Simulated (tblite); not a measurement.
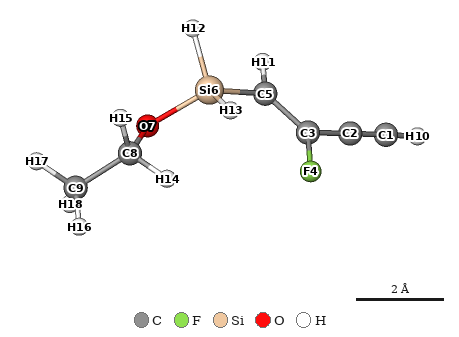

C₆H₉FOSi, before the relaxation. A ball-and-stick model, seen at a tilt.

All numbers below come from tblite, GFN2-xTB geometry optimisation, gas phase.

```xyz
18

C     4.7476   -1.3778    0.1529
C     3.6643   -0.8149    0.1664
C     2.3860   -0.1695    0.1868
F     1.7951    0.1567    1.3792
C     1.7507    0.1279   -0.9542
Si    0.1035    0.9592   -0.9976
O    -1.1934   -0.1451   -1.1540
C    -2.1967    0.3585   -0.3092
C    -3.4425   -0.4742   -0.2959
H     5.6919   -1.8651    0.1553
H     2.2210   -0.1279   -1.9244
H     0.1007    1.7450   -2.2556
H    -0.1189    1.8429    0.1647
H    -1.7274    0.4702    0.6747
H    -2.4797    1.3747   -0.7196
H    -3.8815   -0.4148    0.7555
H    -4.1929   -0.0935   -1.0481
H    -3.2365   -1.5457   -0.5183
```

### Predict the outcome.

The atom that moves furthest after the best rigid fit is F4 (3.19 Å). Largest moves by element: F 3.19 Å, H 2.80 Å, O 1.45 Å, C 0.96 Å, Si 0.50 Å. Some distances before and after: Si6–O7 1.711 → 1.620 Å, C9–H16 1.141 → 1.086 Å, C9–H17 1.129 → 1.087 Å, C8–H15 1.132 → 1.097 Å. Bond angles that change, for instance: Si6–O7–C8 104.8° → 129.0°, C5–Si6–O7 112.8° → 99.9°, O7–Si6–H12 105.3° → 113.4°. Among other motions, groups turn about O7–C8 by about 110°, C5–Si6 by about 90°, Si6–O7 by about 45°. The energy falls by 96.1 kJ/mol in 244 geometry steps. The run took 3.2 s on 1 thread of Arm Neoverse N1, on a shared host.

Final geometry:

```xyz
18

C     4.9231   -1.2032   -0.1054
C     3.8928   -0.6275   -0.3289
C     2.6883    0.0565   -0.6089
F     2.8272    1.0735   -1.5005
C     1.4960   -0.2180   -0.0907
Si   -0.0333    0.7595   -0.5547
O    -1.1509   -0.0551    0.2888
C    -2.5217    0.1851    0.3927
C    -3.2654   -0.1614   -0.8889
H     5.8142   -1.7166    0.1025
H     1.4413   -1.0340    0.6124
H    -0.2626    0.7306   -2.0034
H     0.0566    2.1581   -0.1169
H    -2.8862   -0.4372    1.2178
H    -2.6940    1.2378    0.6487
H    -4.3354   -0.0456   -0.7401
H    -2.9446    0.4935   -1.6947
H    -3.0542   -1.1895   -1.1712
```

The end point in the same view:

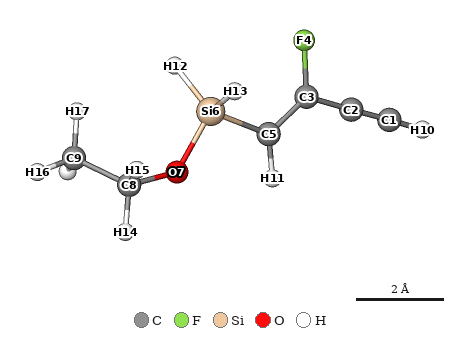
